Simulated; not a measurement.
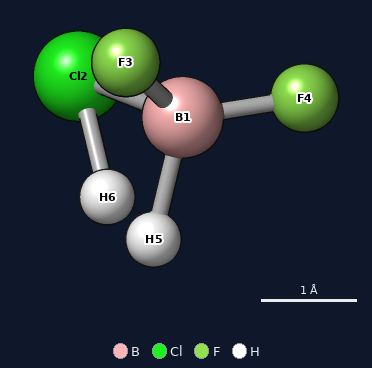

The starting structure (ball-and-stick view, seen at a tilt; atoms are numbered from 1 in the order of the input). Bond lengths as drawn: B–Cl 2.10 Å, B–F 1.32 Å, B–H 1.32 Å and Cl–H 1.54 Å.

**Molecular dynamics of BH2ClF2 (part 1 of 3)**

System: BH2ClF2.
Method: RKS PBE0-D4/def2-SVP.

It belongs to a series of runs on one base structure; here: dynamics from the highest image of the converged band. Figures and captions count atoms from 1; the log counts them from 0 in places.

### Input
```yaml
crystal:
  periodic: [false, false, false]
  atoms:
    - { symbol: B, position_ang: [0.016565, -0.290487, 0.043196] }
    - { symbol: Cl, position_ang: [0.000392, 0.143358, 2.09663] }
    - { symbol: F, position_ang: [1.16065, 0.135744, -0.466688] }
    - { symbol: F, position_ang: [-1.145344, 0.076336, -0.47246] }
    - { symbol: H, position_ang: [0.049649, -1.592724, 0.276755] }
    - { symbol: H, position_ang: [0.035887, -1.142828, 1.248867] }
basis:
  gaussian: { orbitals: def2-SVP }
hamiltonian:
  xc: pbe0
  dispersion: d4
md:
  timestep: 0.5
  n_steps: 200
  ensemble: nve
  temperature: 100.0
  initial_velocities: maxwell_boltzmann
  seed: 6004
```

Launched with:
```bash
dft run input.yaml --threads 1 --pin off --max-ram 2048MiB --backend cpu --events-out ev --progress --plain --runs-dir out
```

### What the program printed
```
Engine: dft, x86_64-unknown-linux-gnu
Functional definition: PBE0
  parameter a = 0.25
  parameter kappa = 0.804
  parameter beta = 0.06672455060314922
  exchange = (1 - a)*pbe_x(kappa = kappa, mu = beta*pi^2/3) + a*exact_x
  correlation = pbe_c(beta = beta)
728 factors; integrals over basis functions are off by at most 4.3e-4 eV
mean field evaluation 1: about -18646.8316 eV, gradient 3.2e1 eV
mean field evaluation 2: about -18645.4788 eV, gradient 4.5e1 eV
mean field evaluation 4: about -18648.4132 eV, gradient 4.7e-1 eV
mean field evaluation 8: about -18648.4665 eV, gradient 6.5e-2 eV
mean field -18648.46653733 eV, -685.3185048622 hartree, gradient 1.1e-5 eV, S^2 0.000000; 0 other end points of the search recorded, 0 dependent functions left out
the calculation of the forces begins
reference -18648.46655578 eV, -685.3185055401 hartree; 21, 21 occupied and 49, 49 virtual orbitals, 728 factors
md step     0: t =     0.00 fs  T =   100.0 K  F+E_penalty+E_count = -18648.54077083 eV  E_kin = 0.051704 eV  conserved = -18648.48906683 eV  (25 SCF iters)
these checks for a lower state are left out or cut short: starts, cluster_reference, orbital_swaps, neighbouring_geometries, increment
728 factors; integrals over basis functions are off by at most 4.4e-4 eV
mean field evaluation 16: about -18648.4121 eV, gradient 5.5e-1 eV
mean field -18648.46577186 eV, -685.3184767317 hartree, gradient 7.1e-6 eV, S^2 0.000000; 0 other end points of the search recorded, 0 dependent functions left out
the calculation of the forces begins
reference -18648.46579032 eV, -685.3184774102 hartree; 21, 21 occupied and 49, 49 virtual orbitals, 728 factors
md step     1: t =     0.50 fs  T =    98.5 K  F+E_penalty+E_count = -18648.54001242 eV  E_kin = 0.050951 eV  conserved = -18648.48906120 eV  (24 SCF iters)
[... from here on the SCF iterations and repeated set-up lines of each step are left out, up to the last step ...]
md step     2: t =     1.00 fs  T =    94.3 K  F+E_penalty+E_count = -18648.53780076 eV  E_kin = 0.048753 eV  conserved = -18648.48904747 eV  (24 SCF iters)
md step     3: t =     1.50 fs  T =    87.7 K  F+E_penalty+E_count = -18648.53434989 eV  E_kin = 0.045323 eV  conserved = -18648.48902729 eV  (23 SCF iters)
md step     4: t =     2.00 fs  T =    79.2 K  F+E_penalty+E_count = -18648.52997757 eV  E_kin = 0.040975 eV  conserved = -18648.48900280 eV  (23 SCF iters)
md step     5: t =     2.50 fs  T =    69.8 K  F+E_penalty+E_count = -18648.52507113 eV  E_kin = 0.036095 eV  conserved = -18648.48897641 eV  (23 SCF iters)
md step     6: t =     3.00 fs  T =    60.1 K  F+E_penalty+E_count = -18648.52004911 eV  E_kin = 0.031099 eV  conserved = -18648.48895054 eV  (23 SCF iters)
md step     7: t =     3.50 fs  T =    51.1 K  F+E_penalty+E_count = -18648.51532250 eV  E_kin = 0.026395 eV  conserved = -18648.48892743 eV  (23 SCF iters)
md step     8: t =     4.00 fs  T =    43.2 K  F+E_penalty+E_count = -18648.51125862 eV  E_kin = 0.022350 eV  conserved = -18648.48890899 eV  (25 SCF iters)
md step     9: t =     4.50 fs  T =    37.2 K  F+E_penalty+E_count = -18648.50815082 eV  E_kin = 0.019254 eV  conserved = -18648.48889663 eV  (23 SCF iters)
md step    10: t =     5.00 fs  T =    33.5 K  F+E_penalty+E_count = -18648.50619585 eV  E_kin = 0.017305 eV  conserved = -18648.48889116 eV  (23 SCF iters)
md step    11: t =     5.50 fs  T =    32.1 K  F+E_penalty+E_count = -18648.50548096 eV  E_kin = 0.016588 eV  conserved = -18648.48889274 eV  (23 SCF iters)
md step    12: t =     6.00 fs  T =    33.0 K  F+E_penalty+E_count = -18648.50598145 eV  E_kin = 0.017081 eV  conserved = -18648.48890085 eV  (23 SCF iters)
md step    13: t =     6.50 fs  T =    36.1 K  F+E_penalty+E_count = -18648.50756915 eV  E_kin = 0.018655 eV  conserved = -18648.48891439 eV  (23 SCF iters)
md step    14: t =     7.00 fs  T =    40.8 K  F+E_penalty+E_count = -18648.51003066 eV  E_kin = 0.021099 eV  conserved = -18648.48893161 eV  (23 SCF iters)
md step    15: t =     7.50 fs  T =    46.7 K  F+E_penalty+E_count = -18648.51309405 eV  E_kin = 0.024143 eV  conserved = -18648.48895057 eV  (23 SCF iters)
md step    16: t =     8.00 fs  T =    53.2 K  F+E_penalty+E_count = -18648.51646041 eV  E_kin = 0.027491 eV  conserved = -18648.48896914 eV  (23 SCF iters)
md step    17: t =     8.50 fs  T =    59.7 K  F+E_penalty+E_count = -18648.51983688 eV  E_kin = 0.030851 eV  conserved = -18648.48898542 eV  (23 SCF iters)
md step    18: t =     9.00 fs  T =    65.7 K  F+E_penalty+E_count = -18648.52296700 eV  E_kin = 0.033969 eV  conserved = -18648.48899790 eV  (23 SCF iters)
md step    19: t =     9.50 fs  T =    70.9 K  F+E_penalty+E_count = -18648.52565435 eV  E_kin = 0.036649 eV  conserved = -18648.48900581 eV  (23 SCF iters)
md step    20: t =    10.00 fs  T =    75.0 K  F+E_penalty+E_count = -18648.52777594 eV  E_kin = 0.038767 eV  conserved = -18648.48900872 eV  (23 SCF iters)
md step    21: t =    10.50 fs  T =    77.9 K  F+E_penalty+E_count = -18648.52928595 eV  E_kin = 0.040279 eV  conserved = -18648.48900722 eV  (26 SCF iters)
md step    22: t =    11.00 fs  T =    79.7 K  F+E_penalty+E_count = -18648.53020785 eV  E_kin = 0.041206 eV  conserved = -18648.48900228 eV  (23 SCF iters)
md step    23: t =    11.50 fs  T =    80.5 K  F+E_penalty+E_count = -18648.53061982 eV  E_kin = 0.041625 eV  conserved = -18648.48899505 eV  (24 SCF iters)
md step    24: t =    12.00 fs  T =    80.6 K  F+E_penalty+E_count = -18648.53063672 eV  E_kin = 0.041650 eV  conserved = -18648.48898663 eV  (24 SCF iters)
md step    25: t =    12.50 fs  T =    80.1 K  F+E_penalty+E_count = -18648.53039347 eV  E_kin = 0.041416 eV  conserved = -18648.48897774 eV  (24 SCF iters)
md step    26: t =    13.00 fs  T =    79.4 K  F+E_penalty+E_count = -18648.53003358 eV  E_kin = 0.041065 eV  conserved = -18648.48896865 eV  (24 SCF iters)
md step    27: t =    13.50 fs  T =    78.8 K  F+E_penalty+E_count = -18648.52970486 eV  E_kin = 0.040746 eV  conserved = -18648.48895925 eV  (24 SCF iters)
md step    28: t =    14.00 fs  T =    78.5 K  F+E_penalty+E_count = -18648.52956141 eV  E_kin = 0.040612 eV  conserved = -18648.48894905 eV  (24 SCF iters)
md step    29: t =    14.50 fs  T =    79.0 K  F+E_penalty+E_count = -18648.52976984 eV  E_kin = 0.040832 eV  conserved = -18648.48893766 eV  (24 SCF iters)
md step    30: t =    15.00 fs  T =    80.4 K  F+E_penalty+E_count = -18648.53051528 eV  E_kin = 0.041590 eV  conserved = -18648.48892495 eV  (24 SCF iters)
md step    31: t =    15.50 fs  T =    83.3 K  F+E_penalty+E_count = -18648.53200355 eV  E_kin = 0.043092 eV  conserved = -18648.48891115 eV  (25 SCF iters)
md step    32: t =    16.00 fs  T =    88.1 K  F+E_penalty+E_count = -18648.53445731 eV  E_kin = 0.045560 eV  conserved = -18648.48889715 eV  (24 SCF iters)
md step    33: t =    16.50 fs  T =    95.2 K  F+E_penalty+E_count = -18648.53810412 eV  E_kin = 0.049220 eV  conserved = -18648.48888362 eV  (24 SCF iters)
md step    34: t =    17.00 fs  T =   105.0 K  F+E_penalty+E_count = -18648.54316083 eV  E_kin = 0.054289 eV  conserved = -18648.48887198 eV  (23 SCF iters)
md step    35: t =    17.50 fs  T =   117.9 K  F+E_penalty+E_count = -18648.54981339 eV  E_kin = 0.060950 eV  conserved = -18648.48886342 eV  (24 SCF iters)
md step    36: t =    18.00 fs  T =   134.1 K  F+E_penalty+E_count = -18648.55819843 eV  E_kin = 0.069340 eV  conserved = -18648.48885882 eV  (31 SCF iters)
md step    37: t =    18.50 fs  T =   153.8 K  F+E_penalty+E_count = -18648.56838892 eV  E_kin = 0.079530 eV  conserved = -18648.48885854 eV  (32 SCF iters)
md step    38: t =    19.00 fs  T =   177.0 K  F+E_penalty+E_count = -18648.58038747 eV  E_kin = 0.091525 eV  conserved = -18648.48886280 eV  (31 SCF iters)
md step    39: t =    19.50 fs  T =   203.6 K  F+E_penalty+E_count = -18648.59412650 eV  E_kin = 0.105256 eV  conserved = -18648.48887081 eV  (31 SCF iters)
md step    40: t =    20.00 fs  T =   233.2 K  F+E_penalty+E_count = -18648.60947857 eV  E_kin = 0.120597 eV  conserved = -18648.48888181 eV  (31 SCF iters)
md step    41: t =    20.50 fs  T =   265.7 K  F+E_penalty+E_count = -18648.62627174 eV  E_kin = 0.137377 eV  conserved = -18648.48889450 eV  (26 SCF iters)
md step    42: t =    21.00 fs  T =   300.6 K  F+E_penalty+E_count = -18648.64431038 eV  E_kin = 0.155403 eV  conserved = -18648.48890762 eV  (31 SCF iters)
md step    43: t =    21.50 fs  T =   337.5 K  F+E_penalty+E_count = -18648.66339659 eV  E_kin = 0.174477 eV  conserved = -18648.48892006 eV  (30 SCF iters)
md step    44: t =    22.00 fs  T =   376.0 K  F+E_penalty+E_count = -18648.68334954 eV  E_kin = 0.194419 eV  conserved = -18648.48893101 eV  (30 SCF iters, 3 dispersion substeps)
md step    45: t =    22.50 fs  T =   416.0 K  F+E_penalty+E_count = -18648.70401962 eV  E_kin = 0.215079 eV  conserved = -18648.48894012 eV  (30 SCF iters, 3 dispersion substeps)
md step    46: t =    23.00 fs  T =   457.1 K  F+E_penalty+E_count = -18648.72529589 eV  E_kin = 0.236348 eV  conserved = -18648.48894747 eV  (29 SCF iters, 3 dispersion substeps)
md step    47: t =    23.50 fs  T =   499.3 K  F+E_penalty+E_count = -18648.74710626 eV  E_kin = 0.258153 eV  conserved = -18648.48895352 eV  (30 SCF iters, 3 dispersion substeps)
md step    48: t =    24.00 fs  T =   542.4 K  F+E_penalty+E_count = -18648.76941182 eV  E_kin = 0.280453 eV  conserved = -18648.48895845 eV  (30 SCF iters, 3 dispersion substeps)
md step    49: t =    24.50 fs  T =   586.5 K  F+E_penalty+E_count = -18648.79220067 eV  E_kin = 0.303238 eV  conserved = -18648.48896252 eV  (30 SCF iters, 3 dispersion substeps)
md step    50: t =    25.00 fs  T =   631.5 K  F+E_penalty+E_count = -18648.81548325 eV  E_kin = 0.326518 eV  conserved = -18648.48896519 eV  (30 SCF iters, 3 dispersion substeps)
md step    51: t =    25.50 fs  T =   677.6 K  F+E_penalty+E_count = -18648.83929523 eV  E_kin = 0.350329 eV  conserved = -18648.48896585 eV  (30 SCF iters, 3 dispersion substeps)
md step    52: t =    26.00 fs  T =   724.8 K  F+E_penalty+E_count = -18648.86370416 eV  E_kin = 0.374741 eV  conserved = -18648.48896318 eV  (30 SCF iters, 3 dispersion substeps)
md step    53: t =    26.50 fs  T =   773.4 K  F+E_penalty+E_count = -18648.88881677 eV  E_kin = 0.399859 eV  conserved = -18648.48895806 eV  (30 SCF iters, 3 dispersion substeps)
md step    54: t =    27.00 fs  T =   823.6 K  F+E_penalty+E_count = -18648.91476670 eV  E_kin = 0.425814 eV  conserved = -18648.48895241 eV  (30 SCF iters, 3 dispersion substeps)
md step    55: t =    27.50 fs  T =   875.6 K  F+E_penalty+E_count = -18648.94167709 eV  E_kin = 0.452726 eV  conserved = -18648.48895094 eV  (30 SCF iters, 3 dispersion substeps)
md step    56: t =    28.00 fs  T =   929.6 K  F+E_penalty+E_count = -18648.96958875 eV  E_kin = 0.480629 eV  conserved = -18648.48895966 eV  (30 SCF iters, 3 dispersion substeps)
md step    57: t =    28.50 fs  T =   985.2 K  F+E_penalty+E_count = -18648.99837197 eV  E_kin = 0.509388 eV  conserved = -18648.48898385 eV  (30 SCF iters, 3 dispersion substeps)
md step    58: t =    29.00 fs  T =  1041.8 K  F+E_penalty+E_count = -18649.02765530 eV  E_kin = 0.538630 eV  conserved = -18648.48902504 eV  (30 SCF iters, 3 dispersion substeps)
md step    59: t =    29.50 fs  T =  1098.0 K  F+E_penalty+E_count = -18649.05681226 eV  E_kin = 0.567733 eV  conserved = -18648.48907921 eV  (26 SCF iters, 3 dispersion substeps)
md step    60: t =    30.00 fs  T =  1152.5 K  F+E_penalty+E_count = -18649.08503133 eV  E_kin = 0.595894 eV  conserved = -18648.48913746 eV  (30 SCF iters, 3 dispersion substeps)
md step    61: t =    30.50 fs  T =  1203.5 K  F+E_penalty+E_count = -18649.11145964 eV  E_kin = 0.622271 eV  conserved = -18648.48918826 eV  (30 SCF iters, 3 dispersion substeps)
md step    62: t =    31.00 fs  T =  1249.7 K  F+E_penalty+E_count = -18649.13537962 eV  E_kin = 0.646158 eV  conserved = -18648.48922172 eV  (30 SCF iters, 3 dispersion substeps)
md step    63: t =    31.50 fs  T =  1290.3 K  F+E_penalty+E_count = -18649.15635854 eV  E_kin = 0.667126 eV  conserved = -18648.48923273 eV  (30 SCF iters, 3 dispersion substeps)
md step    64: t =    32.00 fs  T =  1325.0 K  F+E_penalty+E_count = -18649.17432234 eV  E_kin = 0.685100 eV  conserved = -18648.48922236 eV  (30 SCF iters, 3 dispersion substeps)
md step    65: t =    32.50 fs  T =  1354.5 K  F+E_penalty+E_count = -18649.18953448 eV  E_kin = 0.700338 eV  conserved = -18648.48919683 eV  (30 SCF iters, 3 dispersion substeps)
md step    66: t =    33.00 fs  T =  1379.6 K  F+E_penalty+E_count = -18649.20249392 eV  E_kin = 0.713329 eV  conserved = -18648.48916514 eV  (30 SCF iters, 3 dispersion substeps)
md step    67: t =    33.50 fs  T =  1401.5 K  F+E_penalty+E_count = -18649.21378935 eV  E_kin = 0.724653 eV  conserved = -18648.48913614 eV  (30 SCF iters, 3 dispersion substeps)
md step    68: t =    34.00 fs  T =  1421.2 K  F+E_penalty+E_count = -18649.22395388 eV  E_kin = 0.734838 eV  conserved = -18648.48911611 eV  (30 SCF iters, 3 dispersion substeps)
md step    69: t =    34.50 fs  T =  1439.4 K  F+E_penalty+E_count = -18649.23335679 eV  E_kin = 0.744249 eV  conserved = -18648.48910809 eV  (30 SCF iters, 3 dispersion substeps)
md step    70: t =    35.00 fs  T =  1456.4 K  F+E_penalty+E_count = -18649.24214717 eV  E_kin = 0.753035 eV  conserved = -18648.48911231 eV  (29 SCF iters, 3 dispersion substeps)
md step    71: t =    35.50 fs  T =  1472.1 K  F+E_penalty+E_count = -18649.25025036 eV  E_kin = 0.761125 eV  conserved = -18648.48912555 eV  (29 SCF iters, 3 dispersion substeps)
md step    72: t =    36.00 fs  T =  1485.9 K  F+E_penalty+E_count = -18649.25742204 eV  E_kin = 0.768281 eV  conserved = -18648.48914055 eV  (30 SCF iters, 3 dispersion substeps)
md step    73: t =    36.50 fs  T =  1497.4 K  F+E_penalty+E_count = -18649.26336088 eV  E_kin = 0.774213 eV  conserved = -18648.48914816 eV  (30 SCF iters, 3 dispersion substeps)
md step    74: t =    37.00 fs  T =  1506.1 K  F+E_penalty+E_count = -18649.26784694 eV  E_kin = 0.778705 eV  conserved = -18648.48914187 eV  (30 SCF iters, 3 dispersion substeps)
md step    75: t =    37.50 fs  T =  1511.9 K  F+E_penalty+E_count = -18649.27085200 eV  E_kin = 0.781733 eV  conserved = -18648.48911898 eV  (30 SCF iters, 3 dispersion substeps)
md step    76: t =    38.00 fs  T =  1515.4 K  F+E_penalty+E_count = -18649.27259627 eV  E_kin = 0.783516 eV  conserved = -18648.48907995 eV  (30 SCF iters, 3 dispersion substeps)
md step    77: t =    38.50 fs  T =  1517.3 K  F+E_penalty+E_count = -18649.27354643 eV  E_kin = 0.784516 eV  conserved = -18648.48903019 eV  (25 SCF iters, 3 dispersion substeps)
md step    78: t =    39.00 fs  T =  1518.9 K  F+E_penalty+E_count = -18649.27433450 eV  E_kin = 0.785353 eV  conserved = -18648.48898176 eV  (29 SCF iters, 3 dispersion substeps)
md step    79: t =    39.50 fs  T =  1521.4 K  F+E_penalty+E_count = -18649.27559049 eV  E_kin = 0.786643 eV  conserved = -18648.48894776 eV  (29 SCF iters, 3 dispersion substeps)
md step    80: t =    40.00 fs  T =  1525.6 K  F+E_penalty+E_count = -18649.27775622 eV  E_kin = 0.788819 eV  conserved = -18648.48893717 eV  (29 SCF iters, 3 dispersion substeps)
md step    81: t =    40.50 fs  T =  1531.8 K  F+E_penalty+E_count = -18649.28096002 eV  E_kin = 0.792009 eV  conserved = -18648.48895151 eV  (29 SCF iters, 3 dispersion substeps)
md step    82: t =    41.00 fs  T =  1539.5 K  F+E_penalty+E_count = -18649.28499377 eV  E_kin = 0.796007 eV  conserved = -18648.48898669 eV  (29 SCF iters, 3 dispersion substeps)
md step    83: t =    41.50 fs  T =  1548.0 K  F+E_penalty+E_count = -18649.28938628 eV  E_kin = 0.800357 eV  conserved = -18648.48902938 eV  (29 SCF iters, 3 dispersion substeps)
md step    84: t =    42.00 fs  T =  1556.0 K  F+E_penalty+E_count = -18649.29357235 eV  E_kin = 0.804503 eV  conserved = -18648.48906917 eV  (29 SCF iters, 3 dispersion substeps)
md step    85: t =    42.50 fs  T =  1562.7 K  F+E_penalty+E_count = -18649.29707026 eV  E_kin = 0.807975 eV  conserved = -18648.48909527 eV  (29 SCF iters, 3 dispersion substeps)
md step    86: t =    43.00 fs  T =  1567.6 K  F+E_penalty+E_count = -18649.29962865 eV  E_kin = 0.810526 eV  conserved = -18648.48910297 eV  (29 SCF iters, 3 dispersion substeps)
md step    87: t =    43.50 fs  T =  1570.9 K  F+E_penalty+E_count = -18649.30128578 eV  E_kin = 0.812192 eV  conserved = -18648.48909348 eV  (29 SCF iters, 3 dispersion substeps)
md step    88: t =    44.00 fs  T =  1572.9 K  F+E_penalty+E_count = -18649.30233859 eV  E_kin = 0.813266 eV  conserved = -18648.48907305 eV  (29 SCF iters, 3 dispersion substeps)
md step    89: t =    44.50 fs  T =  1574.7 K  F+E_penalty+E_count = -18649.30323959 eV  E_kin = 0.814190 eV  conserved = -18648.48904974 eV  (29 SCF iters, 3 dispersion substeps)
md step    90: t =    45.00 fs  T =  1577.1 K  F+E_penalty+E_count = -18649.30446033 eV  E_kin = 0.815429 eV  conserved = -18648.48903113 eV  (29 SCF iters, 3 dispersion substeps)
md step    91: t =    45.50 fs  T =  1580.8 K  F+E_penalty+E_count = -18649.30635870 eV  E_kin = 0.817334 eV  conserved = -18648.48902421 eV  (29 SCF iters, 3 dispersion substeps)
```

Cost: the PBE0-D4/def2-SVP dynamics run behind this (6 atoms in its input) needed 3.5 min of wall time on one thread of Intel Xeon 6975P-C (Granite Rapids), with a peak memory of 0.15 GiB. The host was shared, and the program was a development build.
